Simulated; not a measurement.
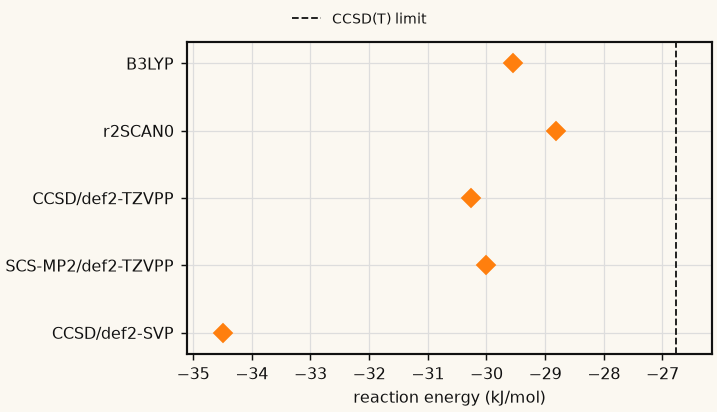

Electronic reaction energy of CH₆ClGeN (C[NH][GeH2][Cl]) + SiH₃OF (O[SiH2]F) → GeSiH₄OClF (F[SiH2][O][GeH2][Cl]) + CH₅N (CN) (SMILES in brackets) at several levels (functionals in def2-TZVPP unless a basis is named), isolated molecules at PBE0-D4 triple-zeta geometries, minima by their frequencies, no zero-point or thermal terms. The line is frozen-core CCSD(T) at the basis limit (MP2 extrapolated from triple and quadruple zeta, plus CCSD(T) less MP2 in a smaller set). The distance of CCSD/def2-TZVPP, SCS-MP2/def2-TZVPP and CCSD/def2-SVP to the limit includes basis error.

> What do zero-point energy and temperature add?

Zero-point change 2.0 kJ/mol; at 298.15 K and 1 bar the CCSD(T) limit plus thermal terms gives an enthalpy of reaction of −23.9 and a free energy of −26.8 kJ/mol (harmonic PBE0-D4 modes, ideal gas).

> Give the values.

```tsv
level	kJ/mol	less CCSD(T) limit
B3LYP	−29.5	−2.8
r2SCAN0	−28.8	−2.0
CCSD/def2-TZVPP	−30.3	−3.5
SCS-MP2/def2-TZVPP	−30.0	−3.2
CCSD/def2-SVP	−34.5	−7.7
CCSD(T) limit	−26.8	0.0
```

Note: no scalar relativity up to krypton; outer-core shells are correlated without core-valence functions, which makes the correlated values less sure; one conformer of each flexible molecule.
